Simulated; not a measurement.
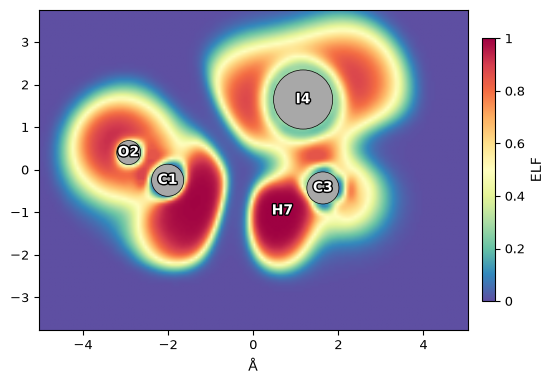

Figure 1: CO···CH3I (SMILES [C-]#[O+].CI). ELF on the plane of atoms I4, C3 and H7. Grey discs cover the atomic cores.

Geometry: PBE0-D4/def2-TZVP; core potentials replace the inner electrons of I.

Method: RKS PBE0-D4/def2-TZVPPD.

```tsv
atom	x (Å)	y (Å)	z (Å)
C	0.1511	-0.0647	-2.4364
O	-0.4732	0.0642	-3.3611
C	0.2838	-0.0446	1.2135
I	-1.7449	0.3684	0.7187
H	0.6662	0.8060	1.7692
H	0.2979	-0.9468	1.8171
H	0.8193	-0.1824	0.2790
```

What do the fields say about this system?

Answer.
- Atoms in the plane: C, O, I and H.
- C1···H7 (2.80 Å): the ELF dips to about 0 between them; a non-bonded, intermolecular contact.
- C–O (1.12 Å): the ELF peaks at about 0.85 between the atoms; a multiple bond.
- C–I (2.13 Å): the ELF peaks at about 0.85 in the valence shell of C, 0.7 Å from its nucleus, and is about 0.65 at the midpoint.
- C–H (1.09 Å): the ELF climbs to about 1 towards the hydrogen, as it does in any bond to H; a covalent bond by its length.
- The ELF also peaks beside C1, O2 and I4, away from the bonds: lone-pair regions.

Run time: the PBE0-D4/def2-TZVPPD run behind this (7 atoms in its input) needed 2.3 s of wall time on 4 threads of Intel Xeon Platinum 8488C. Launch command: `dft run in.yaml --threads 4 --pin off --events-out ev --progress --plain --max-ram 9574MiB`. The host was shared, and the program was a development build.
